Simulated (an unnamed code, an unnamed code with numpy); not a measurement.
# LiTlBr2 (invented, alpha-NaFeO2 type): hot electrons and the phonons, part 2 of 3

Wanted: frequencies and pressure of LiTlBr2 (invented, alpha-NaFeO2 type) with hot electrons and cold ions. The cell was relaxed beforehand at this level; its volume lies 1.9 % under that of the starting entry.

unnamed code; DFT PBE, scalar-relativistic, plane waves, PAW.

So far. Step 3 (Self-consistent run, smearing width 0.05 eV, width 0.05 …): At this level the gap is 2.30 eV on the k-mesh of the self-consistent run, which can miss the band edges. Step 5 (Ground state, smearing width 0.3 eV, width 0.3 eV): Against step 3 (now smearing width 0.3 eV and width 0.3 eV), the free energy moves by -0.8 meV an atom and the gap on the ground-state mesh stays at 2.31 eV. The relaxed cell has a = 4.223, c = 22.493 Å (conventional setting).

## (6) Phonons, smearing width 0.3 eV, width 0.3 eV

Against step 4, at the same geometry, the smearing width changes.

Input file input.yaml:

```yaml
crystal:
  lattice:
    - [2.1117154859, 1.2191995042, 7.4977603664]
    - [-2.1117154859, 1.2191995042, 7.4977603664]
    - [0.0, -2.4383990085, 7.4977603664]
  atoms:
    - { symbol: Li, position: [1.0, 0.0, 0.0] }
    - { symbol: Tl, position: [0.5, 0.5, 0.5] }
    - { symbol: Br, position: [0.2672834057, 0.2672834057, 0.2672834057] }
    - { symbol: Br, position: [0.7327165943, 0.7327165943, 0.7327165943] }
kpoints:
  mp_grid: { grid: [9, 9, 9] }
hamiltonian:
  xc: pbe
scf:
  occupations: { method: fermi_dirac, width: 0.3 }
  n_extra_bands: 10
output:
  eigenvalues: true
phonons:
  method: dfpt
```

The run is started by

```
$ dft run input.yaml --threads 4 --pin off --max-ram 8192MiB --backend cpu --events-out ev --progress --plain --runs-dir out
```

Numbers of over 12 decimals in the logs are rounded to 6 here.

The program printed:

```text
[...]
Crystal: 4 atoms, lattice volume = 115.823 Å³
Basis set: ecut = 420 eV, 2239 PW (Γ), exchange–correlation on 108×108×108 points (8 copies of the dense FFT grid, shifted against one another)
Bands: 25, of which v1, the nominal top of the filled ones, is band 15 counted from 1 (14 counted from 0)
Symmetry: 12 space group operations
k-points: 205 of 729 (irreducible under 2 space group operations, time reversal used)
[...]
k-point 1: bands = [... 11 lower, 2.1221, 2.2040, 2.3162, 2.6425, 7.3213, 8.3716, 9.1896, 9.7463, ... 6 higher]
  k-point 2: bands = [... 11 lower, 1.9553, 2.1450, 2.2346, 2.8563, 7.3903, 7.7031, 9.0872, 10.0190, ... 6 higher]
  k-point 204: bands = [... 11 lower, 2.0446, 2.1737, 2.3987, 3.3490, 6.8255, 8.7207, 9.2197, 9.3533, ... 6 higher]
[...]
ASR residual: 1.633e-5 → 0.000e0 eV/Å²; symmetrization residual: 5.549e-6 eV/Å²
  ASR residual per site (eV/Å²): 6.18e-6 1.63e-5 6.17e-6 6.17e-6
[...]
[key lines of the parts left out:]
SCF converged after 9 iterations
Free energy (F): -17219.873661 eV
Fermi energy:    4.625905 eV
```

Wall time 2.2 min (4 threads of Arm Neoverse V2, shared host); peak memory 2 GiB; 8.7 min of CPU time.

Against step 4 (now smearing width 0.3 eV and width 0.3 eV), the free energy moves by -0.8 meV an atom and the gap on the ground-state mesh stays at 2.31 eV.

## (7) Self-consistent run, smearing width 0.7 eV, width 0.7 eV

The geometry of step 5 again, with the smearing width changed.

input.yaml: that of step 6 with these lines changed.

```diff
@@ -15,7 +15,8 @@
 scf:
-  occupations: { method: fermi_dirac, width: 0.3 }
+  occupations: { method: fermi_dirac, width: 0.7 }
   n_extra_bands: 10
 output:
+  forces: true
+  stress: true
   eigenvalues: true
-phonons:
-  method: dfpt
+  populations: true
```

The program printed:

```text
[...]
Crystal: 4 atoms, lattice volume = 115.823 Å³
Basis set: ecut = 420 eV, 2239 PW (Γ), FFT grids on a1−a3, a2−a3, a3, exchange–correlation on 60×60×108 points (8 copies of the dense FFT grid, shifted against one another)
Bands: 25, of which v1, the nominal top of the filled ones, is band 15 counted from 1 (14 counted from 0)
Symmetry: 12 space group operations
[...]
k-point 2: bands = [... 11 lower, 1.8369, 2.0541, 2.1230, 2.7842, 7.4481, 7.6885, 9.1760, 9.9503, ... 6 higher]
  k-point 84: bands = [... 11 lower, 1.9280, 2.0608, 2.2805, 3.2821, 6.8004, 8.7800, 9.1670, 9.4476, ... 6 higher]
--- Löwdin populations: 4 sites ---
  site symbol       q [e]
     0     Li      2.3733
     1     Tl     12.8734
     2     Br      7.3284
     3     Br      7.3284
  spilling = 0.003215 (of n_electrons = 30.000000)
[key lines of the parts left out:]
SCF converged after 6 iterations
Free energy (F): -17220.147273 eV
Fermi energy:    4.813087 eV
P = ⅓ Tr σ = 0.3869 GPa (3.869 kbar)
```

Wall time 3.1 s (4 threads); peak memory 0.52 GiB.

Against step 5 (now smearing width 0.7 eV and width 0.7 eV), the free energy moves by -68.4 meV an atom, the gap on the ground-state mesh goes from 2.31 to 2.41 eV, the pressure goes from 0.00 to 0.39 GPa and the direct gap on the ground-state mesh goes from 3.05 eV to 3.10 eV. Forces of up to 0.17 eV/Å remain, so this geometry is not at rest at this level.

## (8) Phonons, smearing width 0.7 eV, width 0.7 eV

Against step 6, at the same geometry, the smearing width changes.

input.yaml: that of step 7 with these lines changed.

```diff
@@ -18,5 +18,4 @@
 output:
-  forces: true
-  stress: true
   eigenvalues: true
-  populations: true
+phonons:
+  method: dfpt
```

The program printed:

```text
[...]
Crystal: 4 atoms, lattice volume = 115.823 Å³
Basis set: ecut = 420 eV, 2239 PW (Γ), exchange–correlation on 108×108×108 points (8 copies of the dense FFT grid, shifted against one another)
Bands: 25, of which v1, the nominal top of the filled ones, is band 15 counted from 1 (14 counted from 0)
Symmetry: 12 space group operations
k-points: 205 of 729 (irreducible under 2 space group operations, time reversal used)
[...]
k-point 1: bands = [... 11 lower, 2.0028, 2.1023, 2.2009, 2.5539, 7.2957, 8.4110, 9.2597, 9.6979, ... 6 higher]
  k-point 2: bands = [... 11 lower, 1.8368, 2.0540, 2.1230, 2.7841, 7.4479, 7.6883, 9.1760, 9.9502, ... 6 higher]
  k-point 204: bands = [... 11 lower, 1.9279, 2.0608, 2.2805, 3.2820, 6.8003, 8.7799, 9.1670, 9.4476, ... 6 higher]
[...]
ASR residual: 8.423e-5 → 0.000e0 eV/Å²; symmetrization residual: 4.759e-6 eV/Å²
  ASR residual per site (eV/Å²): 3.39e-5 3.72e-5 8.42e-5 8.42e-5
[...]
[key lines of the parts left out:]
SCF converged after 9 iterations
Free energy (F): -17220.147273 eV
Fermi energy:    4.812968 eV
```

Run time: 2.9 min. Hardware: 4 threads; peak memory 2.1 GiB; 11 min of CPU time.

Against step 6 (now smearing width 0.7 eV and width 0.7 eV), the free energy moves by -68.4 meV an atom, the gap on the ground-state mesh goes from 2.31 to 2.41 eV and the direct gap on the ground-state mesh goes from 3.05 eV to 3.10 eV.

## (9) The series

This step: DFT PBE, scalar-relativistic, plane waves, PAW (unnamed code with numpy post-processing).

At the cell of the ground state; adiabatic phonons, no LO-TO term. Series, by row:

| Fermi-Dirac width x as an electron temperature (eV) | electron temperature (K) | pressure change (GPa) | gap between the band sets (eV) | Fermi level - valence top (eV) | largest force component (eV/Å) | highest Γ mode (cm⁻¹) | lowest optical Γ mode (cm⁻¹) | lowest mode off Γ (cm⁻¹) |
| --- | --- | --- | --- | --- | --- | --- | --- | --- |
| 0.05 | 580 | 0 | 2.303 | 1.13 | 8.00e-4 | 215.1 | 45 | - |
| 0.3 | 3481 | -0.001 | 2.306 | 1.192 | 0.006 | 214.3 | 45 | - |
| 0.7 | 8123 | 0.383 | 2.413 | 1.45 | 0.1732 | 192.9 | 45.1 | - |

Table of frequency by Fermi-Dirac width x as an electron temperature:

| Fermi-Dirac width x as an electron temperature (eV) | highest Γ mode (cm⁻¹) | lowest optical Γ mode (cm⁻¹) |
| --- | --- | --- |
| 0.050 | 215 | 45 |
| 0.300 | 214 | 45 |
| 0.700 | 193 | 45.1 |

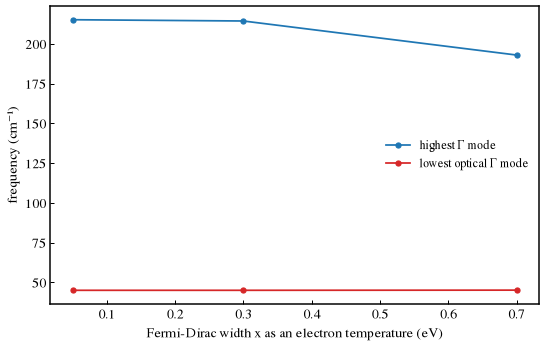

Frequency, plotted against Fermi-Dirac width x as an electron temperature.

## (10) Dispersion with thermal carriers, carrier screening no

The reference: the carriers enter the force constants, but the long-range dipole term is left unscreened.

This step: DFT PBE, scalar-relativistic, plane waves, PAW (unnamed code).

input.yaml, the sections that differ from step 8:

```yaml
kpoints:
  mp_grid: { grid: [10, 10, 10] }
scf:
  occupations: { method: fermi_dirac, width: 0.2 }
  n_extra_bands: 10
phonons:
  method: dfpt
  qmesh: [2, 2, 2]
  temperatures: { t_max: 1000, t_step: 50 }
  qpath:
    path:
      - [[0.0, 0.0, 0.0], [0.5, 0.5, 0.5], [0.81570565, 0.18429435, 0.5]]
      - [[0.5, -0.18429435, 0.18429435], [0.5, 0.0, 0.0], [0.0, 0.0, 0.0], [0.34214717, -0.34214717, 0.0]]
      - [[0.65785283, 0.0, 0.34214717], [0.5, 0.0, 0.5], [0.0, 0.0, 0.0]]
    npoints: 10
# crystal, hamiltonian, output: as in step 8
```

The program printed:

```text
Warning: phonons: the dynamical matrix that this run interpolates holds no multipole term above the dipole-dipole one, and a site of this crystal is no centre of inversion, so its interpolated transverse optical and acoustic branches and sound speeds can stay off near Gamma, and the density of states and the thermodynamics with them. What a run solves at a wave vector of phonons.qpoints, Gamma apart, where the deck admits one, is free of this, and under fd what a larger phonons.supercell samples
[...]
Crystal: 4 atoms, lattice volume = 115.823 Å³
Basis set: ecut = 420 eV, 2239 PW (Γ), exchange–correlation on 108×108×108 points (8 copies of the dense FFT grid, shifted against one another)
Bands: 25, of which v1, the nominal top of the filled ones, is band 15 counted from 1 (14 counted from 0)
Symmetry: 12 space group operations
k-points: 116 of 1000
[...]
SCF iter   1: F=—  HF=-17219.870608 eV  |F-HF|=—  |Δ(HF+E_count)|=         —  Δρ=4.80e-4  dr2=4.99e-4  ethr=1.77e-3  ⟨swp⟩=7.7  Hψ=15290  notcnv=0
[...]
SCF iter   9: F=-17219.870564 eV  HF=-17219.870564 eV  |F-HF|=0.00e0  |Δ(HF+E_count)|=  4.73e-11  Δρ=2.04e-8  dr2=8.00e-13  ethr=1.00e-12  ⟨swp⟩=11.3  Hψ=13974  notcnv=0
SCF 1 converged in 9 iterations: F = -17219.870564 eV  dr2 = 8.00e-13
[...]
SCF iter   4: F=-17219.870564 eV  HF=-17219.870564 eV  |F-HF|=3.64e-12  |Δ(HF+E_count)|=  3.27e-11  Δρ=1.07e-7  dr2=3.40e-12  ethr=1.00e-12  ⟨swp⟩=2.0  Hψ=5016  notcnv=0
SCF 2 converged in 4 iterations: F = -17219.870564 eV  dr2 = 3.40e-12
k-points: 282 of 1000 (irreducible under 2 space group operations, time reversal used)
[...]
SCF iter   5: F=-17219.870418 eV  HF=-17219.870418 eV  |F-HF|=1.46e-11  |Δ(HF+E_count)|=  1.42e-10  Δρ=7.24e-8  dr2=6.03e-12  ethr=1.00e-12  ⟨swp⟩=10.5  Hψ=35239  notcnv=0
SCF 3 converged in 5 iterations: F = -17219.870418 eV  dr2 = 6.03e-12
NSCF: frozen V_eff on 5 k-points
[...]
DFPT response loops at q = (0, 0, 0) (fractional): preconditioner auto → Kerker (q_TF=auto, 2.178 Å⁻¹) (partly filled bands, converged f_vac=0.008); β = 1.00, the filter's whole step (`scf.mixing.beta` (0.50) is not read by the response loops under this deck's `scf.mixing.preconditioner`; to damp them name `kerker` or `kerker_dos`, under which they read `scf.mixing.beta`, and type it under 1.00, their step now; both keys bind the ground state too); Broyden in place of MSR1
[...]
SCF converged after 9 iterations
Free energy (F): -17219.870564 eV
[...]
Internal energy: -17219.869300 eV  (E = F + TS)
E sigma→0 (E₀):  -17219.869932 eV
Entropy (-TS):   -0.001264 eV (-0.316 meV/atom)
Fermi energy:    4.584280 eV
[...]
--- Band table (eV; the first three rows and the last of 116) ---
  k-point 0: bands = [... 11 lower, 2.2082, 2.2082, 2.3382, 2.3382, 7.0656, 9.1913, 9.1913, 9.2158, ... 6 higher]
  k-point 1: bands = [... 11 lower, 2.1393, 2.2084, 2.3238, 2.6101, 7.2796, 8.4685, 9.1903, 9.6985, ... 6 higher]
  k-point 2: bands = [... 11 lower, 1.9935, 2.1670, 2.2583, 2.8400, 7.5710, 7.6510, 9.1176, 10.0266, ... 6 higher]
  k-point 115: bands = [... 11 lower, 2.1445, 2.4014, 2.4014, 3.4665, 6.4607, 8.8722, 9.5115, 9.5115, ... 6 higher]
--- Phonons (Γ-DFPT): 6 representative perturbations + reference (Σ response iterations 18) ---
  ASR residual: 1.787e-5 → 0.000e0 eV/Å²; symmetrization residual: 4.322e-6 eV/Å²
  ASR residual per site (eV/Å²): 4.82e-6 1.79e-5 7.00e-6 7.00e-6
[...]
Unit cell's response to a homogeneous field, on a k mesh of 10×10×10: 2 representative field directions (Σ response iterations 19)
  ε∞ (high-frequency dielectric tensor):
        4.090737     0.000000     0.000000
        0.000000     4.090737    -0.000000
       -0.000000    -0.000000     4.643904
  ε⁰ (static dielectric tensor): not given — the deck does not say what the cell's rigid motions are, and on a molecule in a box or a wire the rigid rotations would enter the sum over the modes at Γ. For a crystal or a slab, whose only rigid motions are the translations, set phonons.rigid_motions: translations.
  Born effective charges Z* (e; rows j = field, columns β = displacement):
    site 0:
         1.39721    0.00000    0.00000
         0.00000    1.39721   -0.00000
         0.00000   -0.00000    1.54001
    site 1:
         1.63396    0.00000    0.00000
         0.00000    1.63396   -0.00000
         0.00000   -0.00000    2.06626
    site 2:
        -1.51559    0.00000    0.00000
         0.00000   -1.51559    0.00000
         0.00000    0.00000   -1.80313
    site 3:
        -1.51559    0.00000   -0.00000
         0.00000   -1.51559    0.00000
         0.00000    0.00000   -1.80313
  Z* charge neutrality: 2.309e-5 e pre-enforcement
  k-mesh period / interband length: 42.2 Å / 1.67 Å = 25.29 at k = (-0.5000, -0.5000, -0.5000), direct gap 2.994 eV — 14 or more, which is no proof of convergence
  optical modes at Γ without the LO–TO term, one row a degenerate level:
      ω (cm⁻¹)  modes    IR ((D/Å)²/amu)
         45.03      2             2.2668
         46.61      1             3.9674
         61.84      2             0.0000
         97.71      2            13.9684
        112.43      1             0.0000
        215.01      1             6.2761
  optical modes at Γ + LO–TO along q̂ = [1.0000, 0.0000, 0.0000]:
      ω (cm⁻¹)  modes    IR ((D/Å)²/amu)
         45.03      1             1.1334
         46.61      1             3.9674
         54.00      1             0.0310
         61.84      2             0.0000
         97.71      1             6.9842
        112.43      1             0.0000
        212.61      1             8.0866
        215.01      1             6.2761
  optical modes at Γ + LO–TO along q̂ = [0.0000, 1.0000, 0.0000]:
      ω (cm⁻¹)  modes    IR ((D/Å)²/amu)
         45.03      1             1.1334
         46.61      1             3.9674
         54.00      1             0.0310
         61.84      2             0.0000
         97.71      1             6.9842
        112.43      1             0.0000
        212.61      1             8.0866
        215.01      1             6.2761
  optical modes at Γ + LO–TO along q̂ = [0.0000, 0.0000, 1.0000]:
      ω (cm⁻¹)  modes    IR ((D/Å)²/amu)
         45.03      2             2.2668
         61.84      2             0.0000
         97.71      2            13.9684
        106.55      1             1.2176
        112.43      1             0.0000
        278.69      1             9.0259
--- Phonons (arbitrary-q DFPT): 4 irreducible q on the 2×2×2 mesh ---
  q = [0.0000, 0.0000, 0.0000] (star 1, of the zone-centre solve; hermiticity 3.59e-6, symmetrization 2.17e-11): -0.00 -0.00 0.00 45.03 45.03 46.61 61.84 61.84 97.71 97.71 112.43 215.01
  q = [0.0000, 0.0000, -0.5000] (star 3, 9 solved perturbations on 282 of 1000 k-point pairs; hermiticity 7.14e-6, symmetrization 4.16e-13): 22.16 22.88 30.71 49.68 63.67 72.84 81.50 89.50 91.26 96.77 123.51 208.12
  q = [0.0000, -0.5000, -0.5000] (star 3, 6 solved perturbations in 2358 linear systems a pass and spin channel, the states on 504 of 1000 k-point pairs; hermiticity 3.92e-6, symmetrization 2.31e-9): 26.52 29.86 40.01 56.05 58.30 63.77 68.77 74.00 96.18 102.92 123.36 198.29
[...]
sum rule: each row above includes the acoustic sum rule's correction from the zone centre's row sums; it moved no ω² by more than (0.43 cm⁻¹)²
  mesh force constants: q→R imaginary residual 6.75e-18; ASR residual 1.787e-5 → 0.000e0 eV/Å²; symmetrization residual 2.887e-15 eV/Å²
  interpolated dispersion: 74 rows × 12 modes
  density of states and harmonic sums: on the 18×18×18 q-mesh, interpolated from the force constants of a 2×2×2 supercell (with the dipole–dipole term)
  largest difference from the sums on the solved wave vectors: F 7.26e-2 eV, S 1.05e-4 and C_V 3.22e-5 eV/K
  zero-point energy: 0.059905 eV/cell   skipped modes (ω ≤ 0): 3   left out of the sums: 4.29e-5 of the cell's modes: C_V's classical limit lies that fraction below 3 k_B per atom; for a crystal, a wire or a layer, F and S can be off by more, and a phonons.interpolated_qmesh denser along its periods is the remedy for the sampling
```

The job ended after 15 min (4 threads; peak memory 3.1 GiB; 58 min of CPU time).

This step gave:

| Property | Result |
| --- | --- |
| free energy | -17219.8706 eV |
| energy at zero smearing | -17219.8699 eV |
| smearing term TS | 0.001264 eV |
| energy per atom | -4304.9675 eV |
| VBM k | -0.5, -0.5, -0.5 |
| CBM k | 0, -0.5, -0.5 |
| ε static absent | rigid_motions_undeclared |
| lowest on path | 0 cm⁻¹ |
| zero point energy | 0.05990 eV/cell |
| unstable on mesh | no |
| share imaginary | 0 |
| highest frequency | 278.7 cm⁻¹ |
| mean frequency | 80.5 cm⁻¹ |
| Debye temperature moment2 | 177 K, from the second moment of the spectrum |
| log mean frequency | 66.9 cm⁻¹ |
| gap on the ground-state mesh | 2.211 eV |

ε∞:

```
4.09 0.00 0.00
0.00 4.09 0.00
0.00 0.00 4.64
```

Born charge (rows field, columns displacement) (e), principal values of the symmetric part by kind of site:

| atom | atoms with these values | low | middle | high | mean |
| --- | --- | --- | --- | --- | --- |
| Li1 | 1 | 1.40 | 1.40 | 1.54 | 1.44 |
| Tl2 | 1 | 1.63 | 1.63 | 2.07 | 1.78 |
| Br3 | 2 | -1.80 | -1.52 | -1.52 | -1.61 |

In full for Br3:

```
-1.52  0.00  0.00
 0.00 -1.52  0.00
 0.00  0.00 -1.80
```

LO-TO term included. The phonon branches at the labelled points (cm⁻¹):

| point | branch 1 | branch 2 | branch 3 | branch 4 | branch 9 | branch 10 | branch 11 | branch 12 |
| --- | --- | --- | --- | --- | --- | --- | --- | --- |
| Γ | 0 | 0 | 0 | 45 | 98 | 107 | 112 | 279 |
| T | 23 | 23 | 46 | 46 | 101 | 101 | 123 | 278 |
| H2 | 21 | 34 | 35 | 62 | 84 | 124 | 150 | 156 |
| jump to H0 | 21 | 34 | 35 | 62 | 84 | 124 | 150 | 156 |
| L | 22 | 23 | 31 | 50 | 91 | 97 | 124 | 208 |
| Γ | 0 | 0 | 0 | 45 | 98 | 112 | 201 | 226 |
| S0 | 21 | 35 | 35 | 59 | 85 | 123 | 153 | 154 |
| jump to S2 | 21 | 35 | 35 | 59 | 85 | 123 | 153 | 154 |
| F | 26 | 30 | 40 | 56 | 96 | 103 | 123 | 198 |
| Γ | 0 | 0 | 0 | 45 | 98 | 112 | 189 | 236 |

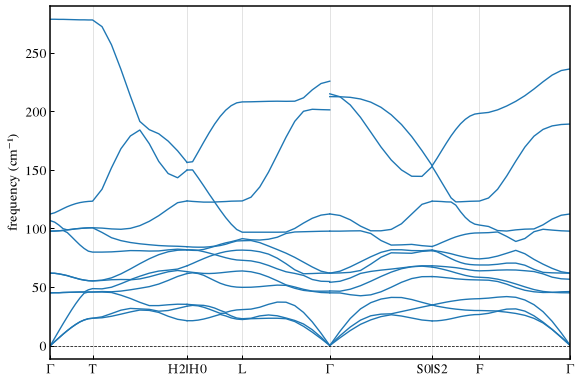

Phonon branches along the path.

Tetrahedra on 18 18 18, mean over bins of 5 cm⁻¹. Phonon density of states against wavenumber; read off at these points:

| wavenumber (cm⁻¹) | phonon density of states (1/cm⁻¹/cell) |
| --- | --- |
| 2 | 1.4e-4 |
| 18 | 0.013 |
| 28 | 0.233 |
| 32 | 0.123 |
| 52 | 0.132 |
| 62 | 0.164 |
| 68 | 0.121 |
| 82 | 0.133 |
| 98 | 0.0816 |
| 118 | 0.0147 |
| 132 | 0.0162 |
| 148 | 0.0167 |
| 162 | 0.0138 |
| 182 | 0.0224 |
| 198 | 0.0360 |
| 212 | 0.00996 |
| 228 | 0.00318 |
| 248 | 0.00188 |
| 262 | 0.00142 |
| 278 | 2.6e-4 |

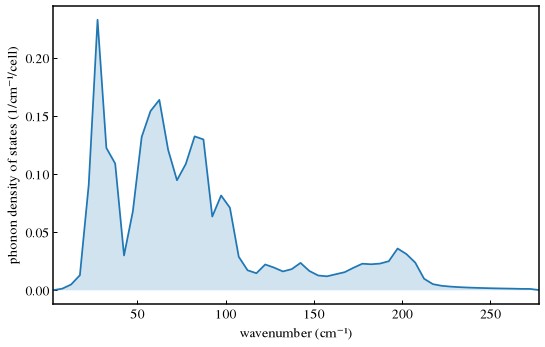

Phonon density of states against wavenumber.

Harmonic. Thermo, by row:

| T (K) | F_vib (meV/atom) | S (J/mol-atom/K) | C_V (J/mol-atom/K) |
| --- | --- | --- | --- |
| 0 | 14.98 | 0 | 0 |
| 50 | 12.03 | 14.14 | 16.62 |
| 100 | 0.95 | 27.64 | 21.8 |
| 150 | -15.89 | 36.83 | 23.38 |
| 200 | -36.82 | 43.66 | 24.02 |
| 250 | -60.89 | 49.06 | 24.34 |
| 300 | -87.5 | 53.51 | 24.52 |
| 350 | -116.2 | 57.3 | 24.63 |
| 400 | -146.8 | 60.6 | 24.7 |
| 450 | -179 | 63.51 | 24.75 |
| 500 | -212.6 | 66.12 | 24.79 |
| 550 | -247.5 | 68.48 | 24.82 |
| 600 | -283.5 | 70.64 | 24.84 |
| 650 | -320.6 | 72.63 | 24.85 |
| 700 | -358.8 | 74.47 | 24.86 |
| 750 | -397.8 | 76.19 | 24.87 |
| 800 | -437.7 | 77.8 | 24.88 |
| 850 | -478.4 | 79.3 | 24.89 |
| 900 | -519.9 | 80.73 | 24.89 |
| 950 | -562.1 | 82.07 | 24.9 |
| 1000 | -604.9 | 83.35 | 24.9 |

The C_V, S by temperature; values in J/mol-atom/K:

| temperature (K) | C_V | S |
| --- | --- | --- |
| 0 | 0 | 0 |
| 50 | 16.6 | 14.1 |
| 100 | 21.8 | 27.6 |
| 150 | 23.4 | 36.8 |
| 200 | 24.0 | 43.7 |
| 250 | 24.3 | 49.1 |
| 300 | 24.5 | 53.5 |
| 350 | 24.6 | 57.3 |
| 400 | 24.7 | 60.6 |
| 450 | 24.8 | 63.5 |
| 500 | 24.8 | 66.1 |
| 550 | 24.8 | 68.5 |
| 600 | 24.8 | 70.6 |
| 650 | 24.9 | 72.6 |
| 700 | 24.9 | 74.5 |
| 750 | 24.9 | 76.2 |
| 800 | 24.9 | 77.8 |
| 850 | 24.9 | 79.3 |
| 900 | 24.9 | 80.7 |
| 950 | 24.9 | 82.1 |
| 1000 | 24.9 | 83.3 |

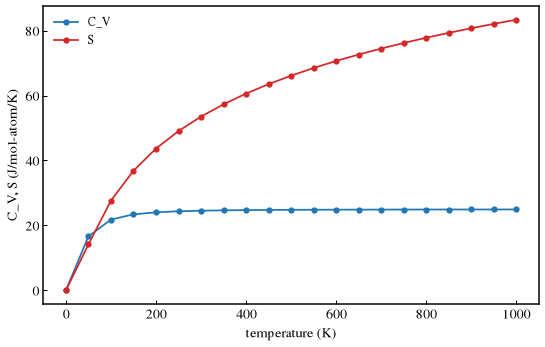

C_V, S against temperature.

No LO-TO term; unit eigenvectors of the mass-weighted matrix. Modes at Γ, with each element's share of the kinetic energy:

| mode | frequency (cm⁻¹) | symmetry | Li % | Tl % | Br % |
| --- | --- | --- | --- | --- | --- |
| 1 | 0.0 | - | 2 | 55 | 43 |
| 2 | 0.0 | - | 2 | 55 | 43 |
| 3 | 0.0 | - | 2 | 55 | 43 |
| 4 | 45.0 | - | 0 | 45 | 55 |
| 5 | 45.0 | - | 0 | 45 | 55 |
| 6 | 46.6 | - | 3 | 40 | 57 |
| 7 | 61.8 | Eg | 0 | 0 | 100 |
| 8 | 61.8 | Eg | 0 | 0 | 100 |
| 9 | 97.7 | Eu | 98 | 0 | 2 |
| 10 | 97.7 | Eu | 98 | 0 | 2 |
| 11 | 112.4 | A1g | 0 | 0 | 100 |
| 12 | 215.0 | A2u | 95 | 5 | 0 |

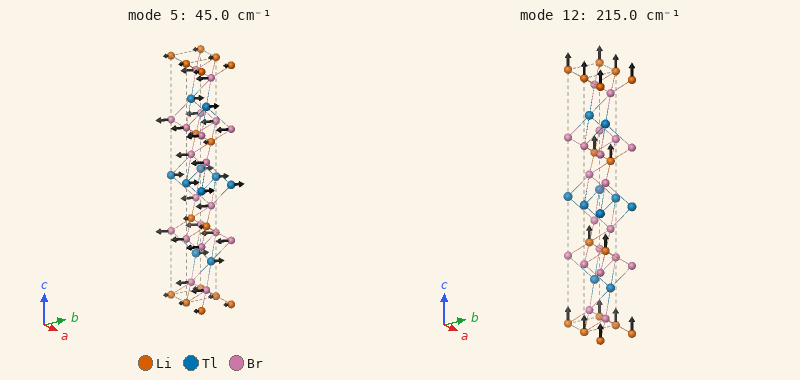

Displacement patterns of modes 5 and 12 at Γ; arrows are exaggerated. Bonds to atoms that aren't drawn are left out. 2×1×1 conventional cells are drawn. Some periodic images of atoms are drawn too.

[end of part 2 of 3]

[Launcher and loader lines and one remark on files are left out of these logs.]

[Logs are printed without paths, hosts, clocks, repeated set-up lines and the standing remarks that a program may print on its own settings, such as how far it seeks lower states.]

[Hosts, paths, dates, database ids (printed as entryN), source tags and the programs' standing remarks are cut or masked in the printed files.]
